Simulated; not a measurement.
# Geometry relaxation, with input and output: BBrCl₂

The run: geometry relaxation of BBrCl₂. Method and program: revPBE0/cc-pVTZ-DK, RKS, dispersion D4, sfX2C.

The geometry comes from this level: PBE0-D4/def2-TZVP. Figures and captions count atoms from 1; the log counts them from 0 in places.

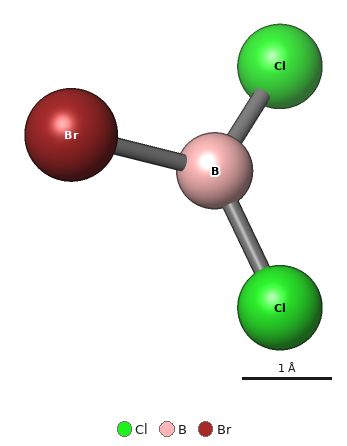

Figure 1. The starting structure (ball-and-stick view, seen at a tilt).

Input file:
```yaml
crystal:
  periodic: [false, false, false]
  atoms:
    - {symbol: Cl, position_ang: [0.582100, 0.666000, 1.510800]}
    - {symbol: B, position_ang: [0.037200, -0.038100, 0.022100]}
    - {symbol: Cl, position_ang: [0.444300, -1.679200, -0.365600]}
    - {symbol: Br, position_ang: [-1.008100, 0.991100, -1.187600]}
basis:
  gaussian:
    orbitals: cc-pVTZ-DK.json
hamiltonian:
  xc: {name: revPBE0}
  dispersion: d4
relax:
  f_tol: 0.001
```

Command:
```bash
dft run job.yaml --threads 1 --pin off --max-ram 2610MiB --events-out events.jsonl --progress --plain --runs-dir runs
```

Output:
```
The last accepted step is kept in runs//last_step.txt (removed where the run ends without a failure and the disk answers)
Functional definition: revPBE0
  name "revPBE0"
  parameter a = 0.25
  parameter kappa = 1.245
  parameter beta = 0.06672455060314922
  exchange = (1 - a)*pbe_x(kappa = kappa, mu = beta*pi^2/3) + a*exact_x
  correlation = pbe_c(beta = beta)
1243 factors; their error is unknown
mean field evaluation 1: about -96714.6220 eV, gradient 1.2e1 eV
mean field evaluation 2: about -96714.7102 eV, gradient 1.0e1 eV
mean field evaluation 4: about -96714.9585 eV, gradient 7.4e-1 eV
mean field evaluation 8: about -96715.4088 eV, gradient 4.4e-1 eV
mean field -96715.40886098 eV, -3554.2257195825 hartree, gradient 4.4e-5 eV, S^2 0.000000; 0 other end points of the search recorded, 0 dependent functions left out
the calculation of the forces begins
reference -96715.40889104 eV, -3554.2257206870 hartree; 37, 37 occupied and 104, 104 virtual orbitals, 1243 factors
relax step   1: F+E_penalty+E_count = -96715.76241870 eV  Δ(F+E_penalty+E_count) = +0.000e0 eV  max|allowed force component| = 1.417e-1 eV/Å  Δτ_max = 0.0000 Å  (24 SCF iters, accepted)
these checks for a lower state are left out or cut short: starts, cluster_reference, orbital_swaps, neighbouring_geometries, increment
1243 factors; their error is unknown
mean field evaluation 16: about -96714.9616 eV, gradient 4.6e-1 eV
mean field -96715.40991530 eV, -3554.2257583280 hartree, gradient 1.6e-5 eV, S^2 0.000000; 0 other end points of the search recorded, 0 dependent functions left out
the calculation of the forces begins
reference -96715.40994537 eV, -3554.2257594329 hartree; 37, 37 occupied and 104, 104 virtual orbitals, 1243 factors
relax step   2: F+E_penalty+E_count = -96715.76304579 eV  Δ(F+E_penalty+E_count) = -6.271e-4 eV  max|allowed force component| = 6.890e-2 eV/Å  Δτ_max = 0.0030 Å  (31 SCF iters, accepted)
these checks for a lower state are left out or cut short: starts, cluster_reference, orbital_swaps, neighbouring_geometries, increment
1243 factors; their error is unknown
mean field -96715.41048820 eV, -3554.2257793817 hartree, gradient 1.6e-5 eV, S^2 0.000000; 0 other end points of the search recorded, 0 dependent functions left out
the calculation of the forces begins
reference -96715.41051828 eV, -3554.2257804870 hartree; 37, 37 occupied and 104, 104 virtual orbitals, 1243 factors
relax step   3: F+E_penalty+E_count = -96715.76326552 eV  Δ(F+E_penalty+E_count) = -2.197e-4 eV  max|allowed force component| = 1.028e-3 eV/Å  Δτ_max = 0.0022 Å  (31 SCF iters, accepted)
these checks for a lower state are left out or cut short: starts, cluster_reference, orbital_swaps, neighbouring_geometries, increment
1243 factors; their error is unknown
mean field evaluation 32: about -96715.4104 eV, gradient 4.2e-1 eV
mean field -96715.41048272 eV, -3554.2257791803 hartree, gradient 1.6e-5 eV, S^2 0.000000; 0 other end points of the search recorded, 0 dependent functions left out
the calculation of the forces begins
reference -96715.41051280 eV, -3554.2257802856 hartree; 37, 37 occupied and 104, 104 virtual orbitals, 1243 factors
relax step   4: F+E_penalty+E_count = -96715.76326579 eV  Δ(F+E_penalty+E_count) = -2.707e-7 eV  max|allowed force component| = 1.068e-4 eV/Å  Δτ_max = 0.0001 Å  (31 SCF iters, accepted)
```

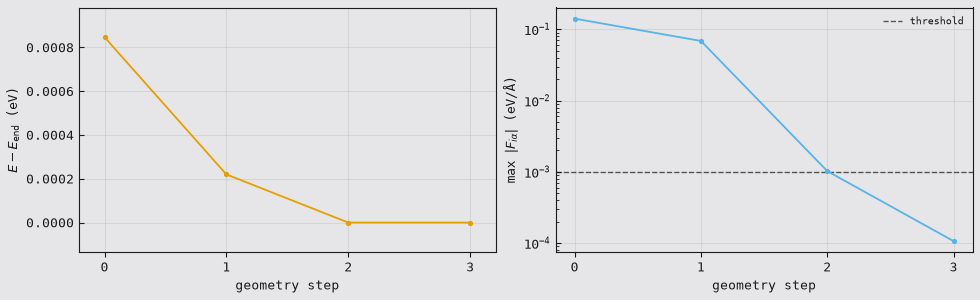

Figure 2. Progress of the relaxation, step by step (the first geometry is step 0 here and step 1 in the log). The energy falls by 0.001 eV in 3 geometry steps. The largest force component goes from 0.14 to 0.00011 eV/Å. The largest moves after the best rigid fit, 0.005 Å, are those of Cl1 and Cl3. By element the largest moves are Cl 0.005 Å, B 0.001 Å, Br 0.001 Å. Distances before and after: B2–Cl3 1.735 → 1.740 Å. (Atoms are counted from 1 in the order of the input.)

```
1243 factors; their error is unknown
mean field -96715.41048272 eV, -3554.2257791803 hartree, gradient 1.6e-5 eV, S^2 0.000000; 1 other end points of the search recorded, 0 dependent functions left out
the calculation of the forces begins
reference -96715.41051280 eV, -3554.2257802856 hartree; 37, 37 occupied and 104, 104 virtual orbitals, 1243 factors
Total energy: -96715.76329587 eV, -3554.2387448242 hartree
Relativity: scalar
Atom 0 at     0.583115     0.669007     1.514726 Å, force    -0.000007     0.000011     0.000029 eV/Å
Atom 1 at     0.036484    -0.037312     0.021089 Å, force    -0.000037     0.000088    -0.000107 eV/Å
Atom 2 at     0.444880    -1.683734    -0.367693 Å, force    -0.000010    -0.000030    -0.000004 eV/Å
Atom 3 at    -1.008979     0.991838    -1.188422 Å, force     0.000054    -0.000069     0.000082 eV/Å
Dipole moment:    -0.002320     0.002282    -0.002682 e Å
```

Trajectory as extended XYZ (Å, eV, eV/Å), 4 frames, from step=1 to step=4:
```
4
Properties=species:S:1:pos:R:3:forces:R:3 step=1 energy=-96715.76242
Cl    0.5821    0.6660    1.5108    0.0440   0.0685   0.1290
B     0.0372   -0.0381    0.0221   -0.0610   0.0595  -0.0731
Cl    0.4443   -1.6792   -0.3656    0.0311  -0.1417  -0.0402
Br   -1.0081    0.9911   -1.1876   -0.0141   0.0137  -0.0158
4
Properties=species:S:1:pos:R:3:forces:R:3 step=2 energy=-96715.76305
Cl    0.5822    0.6681    1.5130    0.0256   0.0303   0.0634
B     0.0379   -0.0379    0.0218   -0.0467   0.0381  -0.0461
Cl    0.4441   -1.6818   -0.3671    0.0194  -0.0689  -0.0166
Br   -1.0087    0.9914   -1.1880    0.0017   0.0005  -0.0007
4
Properties=species:S:1:pos:R:3:forces:R:3 step=3 energy=-96715.76327
Cl    0.5832    0.6689    1.5147   -0.0004   0.0010  -0.0001
B     0.0365   -0.0373    0.0210   -0.0001   0.0000   0.0000
Cl    0.4449   -1.6837   -0.3676   -0.0004  -0.0001  -0.0010
Br   -1.0091    0.9919   -1.1885    0.0009  -0.0009   0.0010
4
Properties=species:S:1:pos:R:3:forces:R:3 step=4 energy=-96715.76327
Cl    0.5831    0.6690    1.5147    0.0000   0.0000   0.0000
B     0.0365   -0.0373    0.0211    0.0000   0.0001  -0.0001
Cl    0.4449   -1.6837   -0.3677    0.0000   0.0000   0.0000
Br   -1.0090    0.9918   -1.1884    0.0001  -0.0001   0.0001
```

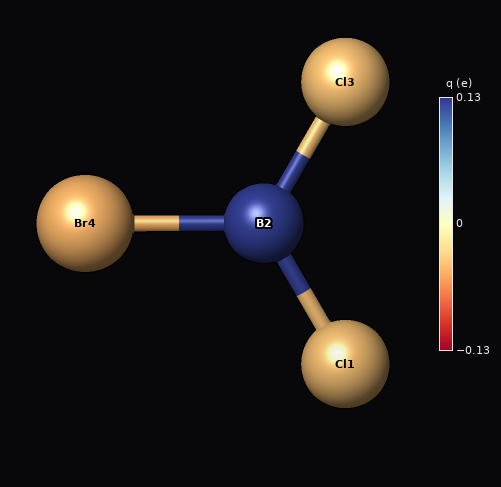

Figure 3. Mulliken charges, as the colour of each atom (ball-and-stick view, seen on its broad side; atoms are numbered from 1 in the order of the input). By element: Cl −0.04, B +0.12 and Br −0.05 e.

Summary:

```csv
quantity,value
outcome,converged
total energy,−3554.238745 hartree
SCF energy,−3554.225780 hartree
dispersion energy,−0.012965 hartree
basis functions,141
largest force,0.000 eV/Å
SCF solution under orbital rotations,stable
dipole moment,0.02 D
hardware,"1 thread of Arm Neoverse V2, 24 GiB of memory available, shared host"
wall time,43 s
peak memory,0.37 GiB
```
